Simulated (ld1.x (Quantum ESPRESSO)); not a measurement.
**Run report: Cs, pseudopotential generation**

Caesium (Cs, Z = 55), core [Xe], reference valence 5d0 6s0.5 6p0 (an ion of charge +0.5), valence charge 1. Level asked for: PAW potential, PBE, scalar-relativistic, made with ld1.x (Quantum ESPRESSO) 7.5.

Input:
```
 &input
   title='Cs', zed=55., rel=1, dft='PBE', iswitch=3,
   config='[Xe] 5d0 6s0.5 6p0',
   nld=3, rlderiv=5.00, eminld=-2.0, emaxld=5.0, deld=0.02
 /
 &inputp
   pseudotype=3, lpaw=.true., tm=.true., lloc=-1, rcloc=4.30,
   nlcc=.true., new_core_ps=.true., rcore=2.85,
   which_augfun='BESSEL', rmatch_augfun=3.25,
   file_pseudopw='Cs.UPF', file_wfcaegen='ae.wfc', file_wfcncgen='nc.wfc', file_beta='beta', file_chi='chi', file_wfcusgen='us.wfc'
 /
6
6S  1  0   0.50   0.00  3.10  4.05  0.0
6S  1  0   0.00   4.75  3.10  4.05  0.0
6P  2  1   0.00   0.00  3.40  4.50  0.0
6P  2  1   0.00   0.20  3.40  4.50  0.0
5D  3  2   0.00   0.00  3.70  4.60  0.0
5D  3  2   0.00   1.85  3.70  4.60  0.0
 &test
   configts(1)='5d0 6s0.5 6p0'
 /
```

Hardware: 1 CPU thread, shared host.

Launched with:
```bash
ld1.x < Cs.in > Cs.out
```

Log:
```
     Program LD1 v.7.5
     --------------------------- All-electron run ----------------------------

     Cs
     scalar relativistic calculation

     atomic number is 55.00
     dft =PBE   lsd =0 sic =0 latt =0  beta=0.20 tr2=1.0E-14
     Exchange-correlation= PBE
                           (   1   4   3   4   0   0   0)
     mesh =1251 r(mesh) = 101.25750 a.u. xmin = -7.00 dx = 0.01250
     1 Ry =  13.60569312 eV, c = 137.03599908

     n l     nl                  e(Ry)          e(Ha)          e(eV)
     1 0     1S 1( 2.00)     -2631.4429     -1315.7214    -35802.6039
     2 0     2S 1( 2.00)      -412.9188      -206.4594     -5618.0469
     2 1     2P 1( 6.00)      -370.4134      -185.2067     -5039.7308
     3 0     3S 1( 2.00)       -85.9858       -42.9929     -1169.8970
     3 1     3P 1( 6.00)       -72.3092       -36.1546      -983.8167
     4 0     4S 1( 2.00)       -16.3707        -8.1853      -222.7341
     4 1     4P 1( 6.00)       -11.9988        -5.9994      -163.2523
     3 2     3D 1(10.00)       -52.2410       -26.1205      -710.7756
     5 0     5S 1( 2.00)        -2.1432        -1.0716       -29.1594
     5 1     5P 1( 6.00)        -1.1706        -0.5853       -15.9271
     4 2     4D 1(10.00)        -5.6365        -2.8183       -76.6887
     5 2     5D 1( 0.00)        -0.1644        -0.0822        -2.2364
     6 0     6S 1( 0.50)        -0.2818        -0.1409        -3.8339
     6 1     6P 1( 0.00)        -0.1568        -0.0784        -2.1340

     final scf error:  9.2E-15 reached in  21 iterations

     Etot =  -15573.759516 Ry,   -7786.879758 Ha, -211891.792741 eV

     Ekin =   16409.236743 Ry,    8204.618372 Ha,  223259.039514 eV
     Encl =  -37678.221943 Ry,  -18839.110971 Ha, -512638.325174 eV
     Eh   =    6079.118475 Ry,    3039.559237 Ha,   82710.620424 eV
     Exc  =    -383.892791 Ry,    -191.946395 Ha,   -5223.127505 eV

     normalization and overlap integrals

     s(1S/1S) =  1.000000  <r> =   0.0261  <r2> =    0.0009  r(max) =   0.0169
     s(2S/2S) =  1.000000  <r> =   0.1121  <r2> =    0.0148  r(max) =   0.0947
     s(2P/2P) =  1.000000  <r> =   0.0982  <r2> =    0.0118  r(max) =   0.0765
     s(3S/3S) =  1.000000  <r> =   0.2990  <r2> =    0.1022  r(max) =   0.2739
     s(3P/3P) =  1.000000  <r> =   0.2970  <r2> =    0.1023  r(max) =   0.2672
     s(4S/4S) =  1.000000  <r> =   0.6947  <r2> =    0.5447  r(max) =   0.6409
     s(4P/4P) =  1.000000  <r> =   0.7394  <r2> =    0.6221  r(max) =   0.6738
     s(3D/3D) =  1.000000  <r> =   0.2736  <r2> =    0.0884  r(max) =   0.2215
     s(5S/5S) =  1.000000  <r> =   1.7403  <r2> =    3.4145  r(max) =   1.5375
     s(5P/5P) =  1.000000  <r> =   2.0813  <r2> =    4.9421  r(max) =   1.7863
     s(4D/4D) =  1.000000  <r> =   0.8366  <r2> =    0.8151  r(max) =   0.7172
     s(5D/5D) =  1.000000  <r> =   4.5015  <r2> =   25.0879  r(max) =   3.0197
     s(6S/6S) =  1.000000  <r> =   5.2111  <r2> =   30.7532  r(max) =   4.4489
     s(6P/6P) =  1.000000  <r> =   7.0113  <r2> =   55.5805  r(max) =   6.0054

     ------------------------ End of All-electron run ------------------------

     --------------------- Generating PAW atomic setup --------------------

      Generating local potential from pseudized AE potential:
      Matching radius rcloc =   4.3000

      Local pseudo, rcloc= 4.339 Estimated cut-off energy=     3.34 Ry

      Computing core charge for nlcc:

       r > 2.87 : true rho core
      Core charge pseudized with two Bessel functions
      Integrated core pseudo-charge :  10.30
      Wfc-us  6S rcutus= 4.026  Estimated cut-off energy=     7.50 Ry
      Wfc-us  6S rcutus= 4.026  Estimated cut-off energy=     4.61 Ry
      Wfc-us  6P rcutus= 4.449  Estimated cut-off energy=     8.50 Ry
      Wfc-us  6P rcutus= 4.449  Estimated cut-off energy=     3.91 Ry
      Wfc-us  5D rcutus= 4.562  Estimated cut-off energy=     5.46 Ry
      Wfc-us  5D rcutus= 4.562  Estimated cut-off energy=     7.06 Ry

     Required augmentation: BESSEL   radius:    3.250000
     Suggested rho cutoff for augmentation:   9.37 Ry

 %%%%%%%%%%%%%%%%%%%%%%%%%%%%%%%%%%%%%%%%%%%%%%%%%%%%%%%%%%%%%%%%%%%%%%%%%%%%%%
     Error in routine new_paw_hamiltonian (1):
     negative rho
 %%%%%%%%%%%%%%%%%%%%%%%%%%%%%%%%%%%%%%%%%%%%%%%%%%%%%%%%%%%%%%%%%%%%%%%%%%%%%%

     stopping ...
```

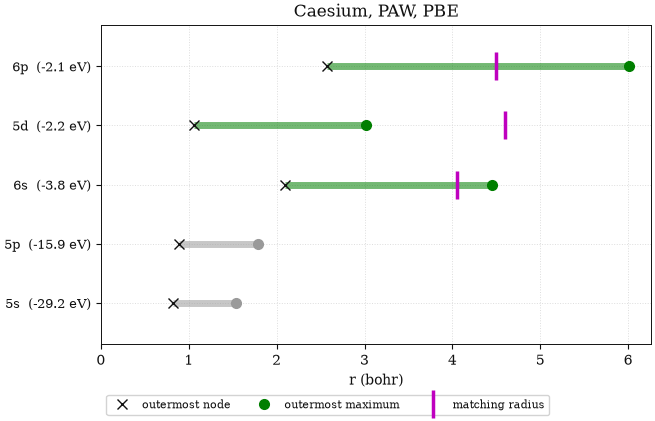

**Figure 1.** Outer shells of the all-electron reference atom: each bar runs from the outermost node (or the nucleus) to the outermost maximum of u(r); the tick is the radius chosen for the pseudo-wave. Shells without a tick have no pseudo-wave of their own. Levels, nodes and maxima are from ld1.x, scalar-relativistic.

- Radii against the shells: 6s: 4.05 bohr, between node and maximum; 5d: 4.60 bohr, outside the maximum; 6p: 4.50 bohr, between node and maximum.

What the run reported:

- outcome: ended with an error
- wall time: 0.83 s

Diagnosis:

The generator stopped with the message “new_paw_hamiltonian: negative rho”. In words: the spherical valence density built from the smooth waves and the augmentation charge turned negative at some radius.
